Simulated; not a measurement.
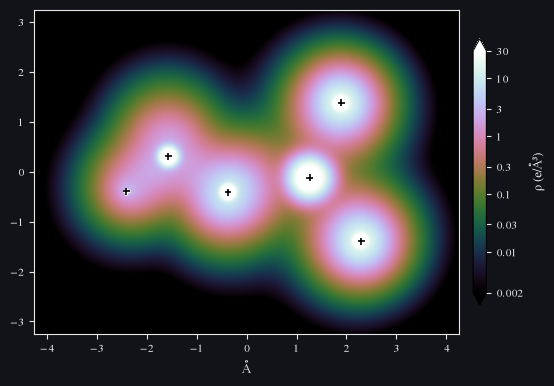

The total electron density on a plane through atoms (crosses mark nuclei in the plane).

Level of theory: RKS PBE0-D4/def2-TZVPP.

Candidates:
A. CH₃AlF₂O
B. CH₄AlBrCl₂
C. Cl₂H₂Si···ClH₃Si

Which candidate gave the map?

Candidate A: CH₃AlF₂O on the plane of atoms Al1, O2 and C3, which holds Al, O, C, F and H. C–O (1.40 Å): the density is about 2.1 e/Å³ at the midpoint, with its minimum of 1.7 e/Å³ about 0.5 Å from C. Al–F (1.63 Å): ρ is about 0.93 e/Å³ halfway.

Run times: 3 timed runs behind this (PBE0-D4/def2-TZVPP) needed 1.3 to 2.8 s of wall time each, on 4 to 8 threads of Arm Neoverse V1 or Arm Neoverse V2. Shared hosts; development build.
